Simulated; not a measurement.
# TlSn: one candidate structure

Aim: relax TlSn from this start, AuCd (B19) type (Pmma, No. 51), and see where it ends.

Program: an electronic-structure code. Level of theory: DFT PBE, scalar-relativistic, plane waves, PAW. These are calculated values, not measurements.

1 further run of the same task is left out (it didn't finish).

### 1 The structure to begin with

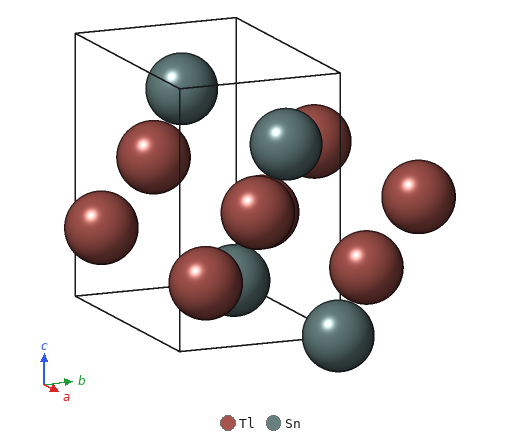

Start, viewed slightly off an axis; thallium brown, tin teal. 2×1×1 cells are drawn. Atoms on the faces are drawn again on the opposite ones.

Coordinates:

```cif
data_structure
_symmetry_space_group_name_H-M 'Pmma'
_symmetry_Int_Tables_number 51
_cell_length_a 5.5592
_cell_length_b 3.6789
_cell_length_c 5.6759
_cell_angle_alpha 90.000
_cell_angle_beta 90.000
_cell_angle_gamma 90.000
_cell_volume 116.08
loop_
_atom_site_label
_atom_site_type_symbol
_atom_site_symmetry_multiplicity
_atom_site_Wyckoff_symbol
_atom_site_fract_x
_atom_site_fract_y
_atom_site_fract_z
_atom_site_occupancy
Tl1 Tl 2 e 0.75000 0.00000 0.68700 1
Sn1 Sn 2 f 0.75000 0.50000 0.18800 1
```

### 2 Quick check of gap, pressure and forces

input.yaml

```yaml
crystal:
  lattice:
    - [5.5591531042, 0.0, 0.0]
    - [0.0, 3.6788513189, 0.0]
    - [0.0, 0.0, 5.6759420349]
  atoms:
    - { symbol: Tl, position: [0.75, 0.0, 0.687] }
    - { symbol: Tl, position: [0.25, 0.0, 0.313] }
    - { symbol: Sn, position: [0.75, 0.5, 0.188] }
    - { symbol: Sn, position: [0.25, 0.5, 0.812] }
basis:
  ecutwfc: 420
kpoints:
  mp_grid: { grid: [4, 6, 4] }
hamiltonian:
  xc: pbe
scf:
  occupations: { method: gaussian, width: 0.1 }
  lower_state_search: "off"
output:
  forces: true
  stress: true
  eigenvalues: true
```

On the command line:

```
$ dft run input.yaml --threads 1 --pin off --max-ram 2560MiB --backend cpu --events-out ev --progress --plain --runs-dir out
```

Standard output (excerpt; [...] marks lines left out):

```text
[...]
SCF converged after 7 iterations
Free energy (F): -34936.514622 eV
[...]
E sigma→0 (E₀):  -34936.509009 eV
Entropy (-TS):   -0.011227 eV (-2.807 meV/atom)
Fermi energy:    9.793728 eV
[...]
--- Forces (eV/Å), atoms counted from 1 ---
  atom   1  Tl     0.00000000     0.00000000     0.19971967
  atom   2  Tl     0.00000000     0.00000000    -0.19971967
  atom   3  Sn     0.00000000     0.00000000    -0.27985697
  atom   4  Sn     0.00000000     0.00000000     0.27985697
[...]
--- Stress (GPa, compression-positive) ---
        0.620443       0.000000       0.000000
        0.000000       0.593369       0.000000
        0.000000       0.000000       1.038565
  P = ⅓ Tr σ = 0.7508 GPa (7.508 kbar)
--- Band table (eV; the first three rows and the last of 36) ---
[...]
```

It took 6.2 s on 1 thread of Arm Neoverse V2, shared host; peak memory 0.4 GiB.

The probe gives pressure 0.8 GPa, largest force 0.28 eV/Å, gap on this mesh none (metal). The gap decides the next run's mesh: 8×12×8 points.

### 3 The relaxation

input.yaml: that of step 2 with these lines changed.

```diff
@@ -13,3 +13,3 @@
 kpoints:
-  mp_grid: { grid: [4, 6, 4] }
+  mp_grid: { grid: [8, 12, 8] }
 hamiltonian:
@@ -18,3 +18,2 @@
   occupations: { method: gaussian, width: 0.1 }
-  lower_state_search: "off"
 output:
@@ -23 +22,6 @@
   eigenvalues: true
+relax:
+  adjacent_minimum: "off"
+  f_tol: 0.01
+  max_steps: 80
+  cell: { stress_tol: 0.05 }
```

On the command line:

```
$ dft run input.yaml --threads 1 --pin off --max-ram 2560MiB --backend cpu --events-out ev --progress --plain --runs-dir out
```

Standard output:

```text
Warning: RAYON_NUM_THREADS=1 ignored (pool sized by the plan → 1); use --threads N
Engine: dft, aarch64-unknown-linux-gnu
Pseudopotentials: kind: paw
Pseudopotential: Tl, paw, valence charge 13, recommended cutoff 420 eV (normal), Tl.paw
Pseudopotential: Sn, paw, valence charge 14, recommended cutoff 420 eV (normal), Sn.paw
Functional definition: PBE
  parameter kappa = 0.804
  parameter beta = 0.06672455060314922
  exchange = pbe_x(kappa = kappa, mu = beta*pi^2/3)
  correlation = pbe_c(beta = beta)
Crystal: 4 atoms, lattice volume = 116.080 Å³
Basis set: ecut = 420 eV, 2273 PW (Γ), exchange–correlation on 80×50×80 points (8 copies of the dense FFT grid, shifted against one another)
Bands: 33, of which v1, the nominal top of the filled ones, is band 27 counted from 1 (26 counted from 0)
Symmetry: 8 space group operations
Space group: Pmma (ITA 51), of the structure as read, at distance tolerance 4.9e-5 Å
k-points: 175 of 768
Non-local potential: Tl, projectors of the file, l = 0: 2, l = 1: 2, l = 2: 2, l = 3: 1
Non-local potential: Sn, projectors of the file, l = 0: 2, l = 1: 2, l = 2: 2, l = 3: 2
PAW form: soft (Blöchl's): semilocal exchange-correlation on the pseudo side does not see the compensation charge
PAW one-centre angular grid: Tl, 590 points (default); XC on 64 Gauss nodes
PAW one-centre angular grid: Sn, 590 points (default); XC on 64 Gauss nodes
Initial density: superposition of atomic densities (neutral atoms: chi_scale 0, normalization atom), corrected by the library's trained network
Initial wavefunctions: pseudopotential atomic-orbital guess
Functional: x = pbe(κ = 0.804, μ = 0.2195149727645171), c = pbe(β = 0.06672455060314922)
SCF iter   1: F=—  HF=-34936.419896 eV  |F-HF|=—  |Δ(HF+E_count)|=         —  Δρ=8.60e-4  dr2=1.56e-3  ethr=1.77e-3  ⟨swp⟩=7.0  Hψ=26505  notcnv=0  defer=2
preconditioner: auto → Kerker (q_TF=auto, 2.402 Å⁻¹)  [metal: Δε(μ)=0.012 eV  Ē_g=16.002 eV  σ=0.100 eV  W_gap=0.07  n_scr=30 (ndim 8)  ℏωp=25.3 eV  f_vac=0.000  D(μ)=2.25/eV (n_scr^D=10)]
SCF iter   2: F=—  HF=-34936.418524 eV  |F-HF|=—  |Δ(HF+E_count)|=   1.37e-3  Δρ=5.63e-4  dr2=6.69e-4  ethr=2.89e-6  ⟨swp⟩=2.0  Hψ=11863  notcnv=0  defer=3
SCF iter   3: F=—  HF=-34936.418571 eV  |F-HF|=—  |Δ(HF+E_count)|=   4.67e-5  Δρ=3.08e-4  dr2=1.51e-4  ethr=1.24e-6  ⟨swp⟩=2.0  Hψ=10293  notcnv=0  defer=3
SCF iter   4: F=—  HF=-34936.418525 eV  |F-HF|=—  |Δ(HF+E_count)|=   4.60e-5  Δρ=1.77e-4  dr2=2.95e-5  ethr=2.79e-7  ⟨swp⟩=2.2  Hψ=7538  notcnv=0  defer=3
SCF iter   5: F=—  HF=-34936.418515 eV  |F-HF|=—  |Δ(HF+E_count)|=   1.02e-5  Δρ=2.18e-5  dr2=6.44e-7  ethr=5.47e-8  ⟨swp⟩=2.0  Hψ=10296  notcnv=0  defer=3
SCF iter   6: F=—  HF=-34936.418515 eV  |F-HF|=—  |Δ(HF+E_count)|=   2.52e-7  Δρ=1.16e-5  dr2=1.51e-7  ethr=1.85e-10  ⟨swp⟩=8.8  Hψ=27543  notcnv=0
SCF iter   7: F=-34936.418515 eV  HF=-34936.418515 eV  |F-HF|=2.47e-8  |Δ(HF+E_count)|=   3.56e-8  Δρ=4.64e-6  dr2=2.43e-8  ethr=1.85e-10  ⟨swp⟩=4.8  Hψ=18965  notcnv=0
SCF 1 converged in 7 iterations: F = -34936.418515 eV  dr2 = 2.43e-8
relax step   1: F+E_penalty+E_count = -34936.41851492 eV  Δ(F+E_penalty+E_count) = +0.000e0 eV  max|allowed force component| = 2.211e-1 eV/Å  Δτ_max = 0.0000 Å  P = +0.702 GPa  Ω = 116.080 Å³  (7 SCF iters, dr2 threshold 1.00e-7 eV, accepted)
Crystal: 4 atoms, lattice volume = 118.415 Å³
Basis set: ecut = 420 eV, 2329 PW (Γ), exchange–correlation on 80×50×80 points (8 copies of the dense FFT grid, shifted against one another)
Initial density: handed on by an earlier stage of this run
Initial wavefunctions: those handed on with the density
iter 1 solved again at ethr=7.38e-6 eV; its pass at ethr=3.10e-3 eV (dr2=3.98e-3 eV) is discarded
SCF iter   1: F=—  HF=-34936.453279 eV  |F-HF|=—  |Δ(HF+E_count)|=         —  Δρ=1.65e-3  dr2=4.21e-3  ethr=7.38e-6  ⟨swp⟩=1.9  Hψ=33670  notcnv=0
preconditioner: auto → Kerker (q_TF=auto, 2.394 Å⁻¹)  [metal: Δε(μ)=0.004 eV  Ē_g=15.956 eV  σ=0.100 eV  W_gap=0.02  n_scr=30 (ndim 8)  ℏωp=25.1 eV  f_vac=0.000  D(μ)=2.30/eV (n_scr^D=10)]
SCF iter   2: F=—  HF=-34936.452481 eV  |F-HF|=—  |Δ(HF+E_count)|=   7.98e-4  Δρ=9.54e-4  dr2=1.33e-3  ethr=7.38e-6  ⟨swp⟩=1.3  Hψ=7037  notcnv=0
SCF iter   3: F=—  HF=-34936.452220 eV  |F-HF|=—  |Δ(HF+E_count)|=   2.61e-4  Δρ=1.52e-4  dr2=4.86e-5  ethr=2.47e-6  ⟨swp⟩=2.0  Hψ=10403  notcnv=0
SCF iter   4: F=—  HF=-34936.452225 eV  |F-HF|=—  |Δ(HF+E_count)|=   5.15e-6  Δρ=5.37e-5  dr2=9.24e-6  ethr=8.99e-8  ⟨swp⟩=2.3  Hψ=7846  notcnv=0
SCF iter   5: F=—  HF=-34936.452225 eV  |F-HF|=—  |Δ(HF+E_count)|=   6.45e-7  Δρ=1.31e-5  dr2=4.19e-7  ethr=1.71e-8  ⟨swp⟩=2.1  Hψ=7202  notcnv=0
SCF iter   6: F=-34936.452225 eV  HF=-34936.452225 eV  |F-HF|=3.73e-8  |Δ(HF+E_count)|=   2.06e-8  Δρ=4.44e-6  dr2=6.20e-8  ethr=7.41e-10  ⟨swp⟩=6.3  Hψ=24318  notcnv=0
SCF 2 converged in 6 iterations: F = -34936.452225 eV  dr2 = 6.20e-8
relax step   2: F+E_penalty+E_count = -34936.45222476 eV  Δ(F+E_penalty+E_count) = -3.371e-2 eV  max|allowed force component| = 1.161e-1 eV/Å  Δτ_max = 0.0707 Å  P = +0.067 GPa  Ω = 118.415 Å³  energy of the carried Pulay correction = -5.262e-4 eV  (6 SCF iters, dr2 threshold 4.00e-7 eV, accepted)
Crystal: 4 atoms, lattice volume = 121.747 Å³
Basis set: ecut = 420 eV, 2351 PW (Γ), exchange–correlation on 80×50×80 points (8 copies of the dense FFT grid, shifted against one another)
iter 1 solved again at ethr=8.74e-5 eV; its pass at ethr=3.10e-3 eV (dr2=4.72e-2 eV) is discarded
SCF iter   1: F=—  HF=-34936.511797 eV  |F-HF|=—  |Δ(HF+E_count)|=         —  Δρ=4.76e-3  dr2=4.81e-2  ethr=8.74e-5  ⟨swp⟩=1.5  Hψ=34544  notcnv=0
preconditioner: auto → Kerker (q_TF=auto, 2.383 Å⁻¹)  [metal: Δε(μ)=0.014 eV  Ē_g=15.885 eV  σ=0.100 eV  W_gap=0.08  n_scr=34 (ndim 8)  ℏωp=24.7 eV  f_vac=0.000  D(μ)=2.18/eV (n_scr^D=10)]
SCF iter   2: F=—  HF=-34936.502471 eV  |F-HF|=—  |Δ(HF+E_count)|=   9.33e-3  Δρ=2.65e-3  dr2=1.50e-2  ethr=8.74e-5  ⟨swp⟩=1.1  Hψ=6285  notcnv=0
SCF iter   3: F=—  HF=-34936.499054 eV  |F-HF|=—  |Δ(HF+E_count)|=   3.42e-3  Δρ=4.23e-4  dr2=3.26e-4  ethr=2.78e-5  ⟨swp⟩=2.2  Hψ=10316  notcnv=0
SCF iter   4: F=—  HF=-34936.499058 eV  |F-HF|=—  |Δ(HF+E_count)|=   4.08e-6  Δρ=1.60e-4  dr2=3.99e-5  ethr=6.03e-7  ⟨swp⟩=2.0  Hψ=10003  notcnv=0
SCF iter   5: F=—  HF=-34936.499060 eV  |F-HF|=—  |Δ(HF+E_count)|=   1.77e-6  Δρ=3.80e-5  dr2=4.27e-6  ethr=7.38e-8  ⟨swp⟩=2.9  Hψ=10349  notcnv=0
SCF iter   6: F=-34936.499060 eV  HF=-34936.499060 eV  |F-HF|=3.86e-8  |Δ(HF+E_count)|=   5.97e-8  Δρ=1.35e-5  dr2=3.55e-7  ethr=7.41e-10  ⟨swp⟩=5.3  Hψ=28339  notcnv=0
SCF 3 converged in 6 iterations: F = -34936.499060 eV  dr2 = 3.55e-7
relax step   3: F+E_penalty+E_count = -34936.49906009 eV  Δ(F+E_penalty+E_count) = -4.684e-2 eV  max|allowed force component| = 1.560e-1 eV/Å  Δτ_max = 0.1958 Å  P = -0.424 GPa  Ω = 121.747 Å³  energy of the carried Pulay correction = -1.248e-3 eV  (6 SCF iters, dr2 threshold 4.00e-7 eV, accepted)
[... from here on, the SCF cycles and remarks between the steps are left out ...]
relax step   4: F+E_penalty+E_count = -34936.52937305 eV  Δ(F+E_penalty+E_count) = -3.031e-2 eV  max|allowed force component| = 1.099e-1 eV/Å  Δτ_max = 0.0501 Å  P = -0.108 GPa  Ω = 120.161 Å³  energy of the carried Pulay correction = -9.083e-4 eV  (6 SCF iters, dr2 threshold 4.00e-7 eV, accepted)
relax step   5: F+E_penalty+E_count = -34936.56087966 eV  Δ(F+E_penalty+E_count) = -3.151e-2 eV  max|allowed force component| = 3.994e-2 eV/Å  Δτ_max = 0.1082 Å  P = +0.214 GPa  Ω = 118.705 Å³  energy of the carried Pulay correction = -5.903e-4 eV  (7 SCF iters, dr2 threshold 4.00e-7 eV, accepted)
relax step   6: F+E_penalty+E_count = -34936.56428859 eV  Δ(F+E_penalty+E_count) = -3.409e-3 eV  max|allowed force component| = 3.844e-2 eV/Å  Δτ_max = 0.0218 Å  P = -0.165 GPa  Ω = 120.066 Å³  energy of the carried Pulay correction = -8.878e-4 eV  (6 SCF iters, dr2 threshold 4.00e-7 eV, accepted)
relax step   7: F+E_penalty+E_count = -34936.57080317 eV  Δ(F+E_penalty+E_count) = -6.515e-3 eV  max|allowed force component| = 4.527e-2 eV/Å  Δτ_max = 0.0230 Å  P = +0.290 GPa  Ω = 119.304 Å³  energy of the carried Pulay correction = -7.219e-4 eV  (5 SCF iters, dr2 threshold 3.63e-7 eV, accepted)
relax step   8: F+E_penalty+E_count = -34936.57435062 eV  Δ(F+E_penalty+E_count) = -3.547e-3 eV  max|allowed force component| = 3.438e-2 eV/Å  Δτ_max = 0.0251 Å  P = +0.277 GPa  Ω = 119.392 Å³  energy of the carried Pulay correction = -7.412e-4 eV  (5 SCF iters, dr2 threshold 4.00e-7 eV, accepted)
relax step   9: F+E_penalty+E_count = -34936.57503383 eV  Δ(F+E_penalty+E_count) = -6.832e-4 eV  max|allowed force component| = 9.980e-3 eV/Å  Δτ_max = 0.0247 Å  P = -0.237 GPa  Ω = 121.225 Å³  energy of the carried Pulay correction = -1.137e-3 eV  (5 SCF iters, dr2 threshold 4.00e-7 eV, accepted)
relax step  10: F+E_penalty+E_count = -34936.57582899 eV  Δ(F+E_penalty+E_count) = -7.952e-4 eV  max|allowed force component| = 1.605e-3 eV/Å  Δτ_max = 0.0111 Å  P = -0.011 GPa  Ω = 120.426 Å³  energy of the carried Pulay correction = -9.656e-4 eV  (5 SCF iters, dr2 threshold 2.30e-7 eV, accepted)
relax step  11: F+E_penalty+E_count = -34936.57608286 eV  Δ(F+E_penalty+E_count) = -2.539e-4 eV  max|allowed force component| = 1.147e-3 eV/Å  Δτ_max = 0.0025 Å  P = -0.005 GPa  Ω = 120.426 Å³  energy of the carried Pulay correction = -9.655e-4 eV  (5 SCF iters, dr2 threshold 2.08e-8 eV, accepted)
relax step  12: F+E_penalty+E_count = -34936.58228471 eV  Δ(F+E_penalty+E_count) = -6.202e-3 eV  max|allowed force component| = 1.533e-3 eV/Å  Δτ_max = 0.0000 Å  P = +0.091 GPa  Ω = 120.426 Å³  stress off target by 2.95e-1 GPa  SCF on the basis re-selected at this cell (its energy is not comparable with the rows above)  (6 SCF iters)
relax step  13: F+E_penalty+E_count = -34936.58410535 eV  Δ(F+E_penalty+E_count) = -1.821e-3 eV  max|allowed force component| = 3.174e-3 eV/Å  Δτ_max = 0.0050 Å  P = +0.067 GPa  Ω = 120.762 Å³  energy of the carried Pulay correction = -6.797e-5 eV  (5 SCF iters, dr2 threshold 2.17e-7 eV, accepted)
relax step  14: F+E_penalty+E_count = -34936.58452259 eV  Δ(F+E_penalty+E_count) = -4.172e-4 eV  max|allowed force component| = 1.577e-3 eV/Å  Δτ_max = 0.0051 Å  P = -0.005 GPa  Ω = 121.260 Å³  energy of the carried Pulay correction = -1.711e-4 eV  (5 SCF iters, dr2 threshold 4.90e-8 eV, accepted)
Basis set: ecut = 420 eV, 2381 PW (Γ), exchange–correlation on 72×48×90 points (8 copies of the dense FFT grid, shifted against one another)
iter 1 solved again at ethr=1.55e-7 eV; its pass at ethr=3.10e-3 eV (dr2=8.36e-5 eV) is discarded
SCF iter   1: F=—  HF=-34936.584700 eV  |F-HF|=—  |Δ(HF+E_count)|=         —  Δρ=2.81e-5  dr2=1.63e-7  ethr=1.55e-7  ⟨swp⟩=3.1  Hψ=41076  notcnv=0
preconditioner: auto → Kerker (q_TF=auto, 2.384 Å⁻¹)  [metal: Δε(μ)=0.005 eV  Ē_g=15.917 eV  σ=0.100 eV  W_gap=0.03  n_scr=26 (ndim 8)  ℏωp=24.8 eV  f_vac=0.000  D(μ)=2.12/eV (n_scr^D=8)]
SCF iter   2: F=—  HF=-34936.584704 eV  |F-HF|=—  |Δ(HF+E_count)|=   4.40e-6  Δρ=1.46e-5  dr2=5.19e-8  ethr=3.02e-10  ⟨swp⟩=2.3  Hψ=10563  notcnv=0
SCF iter   3: F=—  HF=-34936.584704 eV  |F-HF|=—  |Δ(HF+E_count)|=   2.90e-7  Δρ=2.36e-6  dr2=6.64e-9  ethr=9.61e-11  ⟨swp⟩=2.1  Hψ=8417  notcnv=0
SCF iter   4: F=—  HF=-34936.584704 eV  |F-HF|=—  |Δ(HF+E_count)|=   2.77e-9  Δρ=7.04e-7  dr2=2.08e-9  ethr=1.23e-11  ⟨swp⟩=3.0  Hψ=10741  notcnv=0
SCF iter   5: F=—  HF=-34936.584704 eV  |F-HF|=—  |Δ(HF+E_count)|=  5.82e-11  Δρ=2.68e-7  dr2=2.93e-10  ethr=3.84e-12  ⟨swp⟩=2.0  Hψ=6353  notcnv=0
SCF iter   6: F=-34936.584704 eV  HF=-34936.584704 eV  |F-HF|=2.18e-11  |Δ(HF+E_count)|=  7.28e-12  Δρ=7.11e-8  dr2=6.85e-12  ethr=1.00e-12  ⟨swp⟩=4.1  Hψ=24059  notcnv=0
SCF 15 converged in 6 iterations: F = -34936.584704 eV  dr2 = 6.85e-12
relax step  15: F+E_penalty+E_count = -34936.58470433 eV  Δ(F+E_penalty+E_count) = -1.817e-4 eV  max|allowed force component| = 1.537e-3 eV/Å  Δτ_max = 0.0000 Å  P = -0.006 GPa  Ω = 121.260 Å³  stress off target by 2.04e-2 GPa  SCF on the basis re-selected at this cell (its energy is not comparable with the rows above)  (6 SCF iters)
basis re-selected at this cell: Δ(F+E_penalty+E_count) = -1.817e-4 eV, ΔP = -0.001 GPa vs the last step (what re-selecting the basis moved, of the pressure what is left beyond the Pulay correction that the steps carried, after the strain that the cell walked since its last selection, with what the two solves' SCF thresholds leave and, on support functions, any second-order correction that the steps lacked; it is no measure of the basis error at this ecutwfc). The dense FFT grid was sized anew with the basis: this SCF ran on 36×24×45 points, the steps before it on 40×24×45, so part of this shift can come from that change (see relax.cell in the input reference). This SCF's stress stands 2.04e-2 GPa from its target on what of the cell is left free (relax.cell.stress_tol is 5.00e-2 GPa) and its largest allowed force component is 1.54e-3 eV/Å (relax.f_tol is 1.00e-2 eV/Å): within both
SCF converged after 6 iterations
Free energy (F): -34936.584704 eV
Harris-Foulkes:  -34936.584704 eV  (|F-HF|=2.18e-11)
Internal energy: -34936.574098 eV  (E = F + TS)
E sigma→0 (E₀):  -34936.579401 eV
Entropy (-TS):   -0.010606 eV (-2.652 meV/atom)
Fermi energy:    9.450498 eV
--- Per-component energies (eV) ---
  E_band       = -205.099721
  E_kinetic    = 1037.060766
  E_local      = -3685.154295  (includes V_loc(G=0)·N_el)
  E_nonlocal   = 569.061221
  E_hartree    = 1799.992286
  E_xc         = -1226.467056
  E_vxc        = -475.746300  (∫ρ·V_xc dr)
  E_paw        = -28597.317954  (= ΣΔE_a)
  E_vpaw       = -1250.305662  (= ΣTr[D̂ρ^β])
  E_aug_tail   = 0.000067  (compensation charges beyond the density's cutoff)
  E_ewald      = -4833.749133
  E_smearing   = -0.010606  (= −TS)
  E_closure    = 0.000000  (closes the sum)
  Σ components = -34936.584704   (vs F -34936.584704, Δ=0.00e0)
--- Forces (eV/Å), atoms counted from 1 ---
  atom   1  Tl     0.00000000     0.00000000     0.00153699
  atom   2  Tl     0.00000000    -0.00000000    -0.00153699
  atom   3  Sn     0.00000000     0.00000000    -0.00030868
  atom   4  Sn     0.00000000    -0.00000000     0.00030868
  max |Σ_I F_I| component: 0.00e0 eV/Å
--- Stress (GPa, compression-positive) ---
       -0.020355      -0.000000      -0.000000
       -0.000000      -0.000426      -0.000000
       -0.000000      -0.000000       0.004104
  P = ⅓ Tr σ = -0.0056 GPa (-0.056 kbar)
--- Band table (eV; the first three rows and the last of 175) ---
  k-point 0: bands = ["-12.0055", "-11.9759", "-11.9578", "-11.8995", "-11.8865", "-11.8830", "-11.8821", "-11.8672", "-11.8377", "-11.8331", "-2.3502", "-2.2406", "-2.1711", "-2.0986", "-1.8806", "-1.8741", "-1.8502", "-1.7964", "-1.7872", "-1.7771", "-0.6621", "2.6177", "3.1153", "4.1925", "6.1761", "8.5358", "9.1620", "9.9390", "10.8644", "13.0925", "13.3123", "15.9322", "16.5364"]
  k-point 1: bands = ["-12.0055", "-11.9759", "-11.9578", "-11.8995", "-11.8865", "-11.8830", "-11.8821", "-11.8672", "-11.8378", "-11.8331", "-2.3498", "-2.2407", "-2.1693", "-2.0958", "-1.8806", "-1.8752", "-1.8499", "-1.7969", "-1.7899", "-1.7771", "-0.6151", "2.1136", "3.6015", "4.2457", "6.2328", "8.2382", "9.4468", "9.6575", "11.4511", "12.7150", "13.1379", "15.7970", "16.5667"]
  k-point 2: bands = ["-12.0054", "-11.9758", "-11.9578", "-11.8994", "-11.8865", "-11.8830", "-11.8821", "-11.8672", "-11.8378", "-11.8331", "-2.3490", "-2.2409", "-2.1650", "-2.0887", "-1.8805", "-1.8783", "-1.8494", "-1.7980", "-1.7965", "-1.7771", "-0.4792", "1.4927", "4.0176", "4.5037", "6.3930", "8.0510", "8.7737", "10.3632", "11.7193", "12.4152", "13.2620", "15.4705", "15.6029"]
  k-point 174: bands = ["-11.9609", "-11.9609", "-11.9426", "-11.9426", "-11.8921", "-11.8921", "-11.8701", "-11.8701", "-11.7888", "-11.7888", "-2.1918", "-2.1918", "-2.0494", "-2.0494", "-2.0098", "-2.0098", "-1.8830", "-1.8830", "-1.6395", "-1.6395", "3.7340", "3.7340", "4.7656", "4.7656", "6.5290", "6.5290", "7.2096", "7.2096", "12.0128", "12.0128", "12.9437", "12.9437", "13.9625"]
--- Relaxed structure (13 steps of the walk, 13 accepted, 2 SCFs on fresh bases) ---
  F+E_penalty+E_count = -34936.58470433 eV   max|allowed force component| = 1.537e-3 eV/Å   (the final SCF, on the basis selected at the relaxed cell)
  cell:  # Å, volume = 121.2597 Å³
    - [5.371548108222266, 0.0, 0.0]
    - [0.0, 3.3577280427903133, 0.0]
    - [0.0, 0.0, 6.723132318363132]
  atoms:
    - { symbol: Tl, position: [0.75, 0.0, 0.6535169112634412] }
    - { symbol: Tl, position: [0.25000000000000006, 0.0, 0.3464830887365589] }
    - { symbol: Sn, position: [0.75, 0.5, 0.1250074005948919] }
    - { symbol: Sn, position: [0.25000000000000006, 0.5, 0.8749925994051083] }
```

Run time: 8.3 min. Hardware: 1 thread of Arm Neoverse V2, shared host; peak memory 0.76 GiB.

Step by step:

| step | energy from step 1 (eV/cell) | largest force component (eV/Å) | pressure (GPa) | volume (Å³) |
| --- | --- | --- | --- | --- |
| 1 | 0.0000 | 0.2211 | 0.70 | 116.08 |
| 2 | -0.0337 | 0.1161 | 0.07 | 118.42 |
| 3 | -0.0805 | 0.1560 | -0.42 | 121.75 |
| 4 | -0.1109 | 0.1099 | -0.11 | 120.16 |
| 5 | -0.1424 | 0.0399 | 0.21 | 118.71 |
| 6 | -0.1458 | 0.0384 | -0.16 | 120.07 |
| 7 | -0.1523 | 0.0453 | 0.29 | 119.30 |
| 8 | -0.1558 | 0.0344 | 0.28 | 119.39 |
| 9 | -0.1565 | 0.0100 | -0.24 | 121.22 |
| 10 | -0.1573 | 0.0016 | -0.01 | 120.43 |
| 11 | -0.1576 | 0.0011 | -0.01 | 120.43 |
| 12 | -0.1638 | 0.0015 | 0.09 | 120.43 |
| 13 | -0.1656 | 0.0032 | 0.07 | 120.76 |
| 14 | -0.1660 | 0.0016 | 0.00 | 121.26 |
| 15 | -0.1662 | 0.0015 | -0.01 | 121.26 |

Step 1 is the start. Steps 12, 15 each repeat the geometry before them on a plane-wave basis chosen anew, so the energy can jump there without any move.

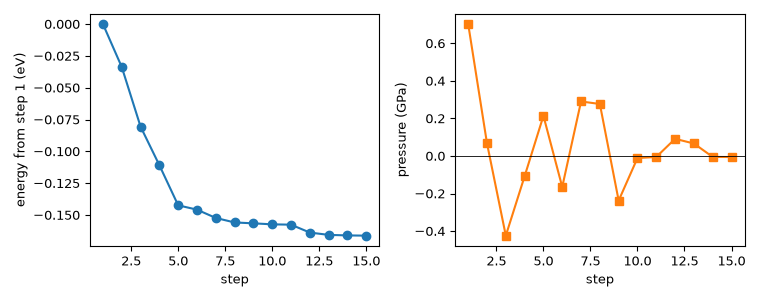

Energy and pressure along the relaxation.

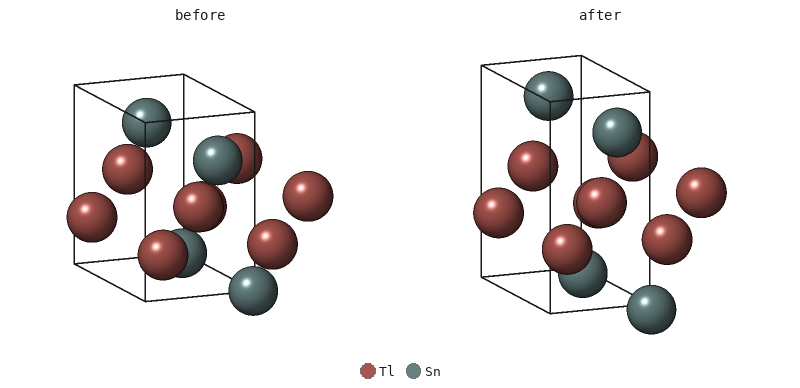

Before and after, at one scale.

|  | before | after | change |
| --- | --- | --- | --- |
| a (Å) | 5.559 | 5.372 | -3.4 % |
| b (Å) | 3.679 | 3.358 | -8.7 % |
| c (Å) | 5.676 | 6.723 | +18.4 % |
| volume (Å³/atom) | 29.02 | 30.31 | +4.5 % |
| shortest distance (Å) | 3.377 | 3.168 | -6.2 % |
| space group (0.01 Å) | Pmma | Pmma | same |

Forces and stress were held to the start's 8 operations: a distortion of lower symmetry was not tested.

(Part 1 of 2 ends here.)
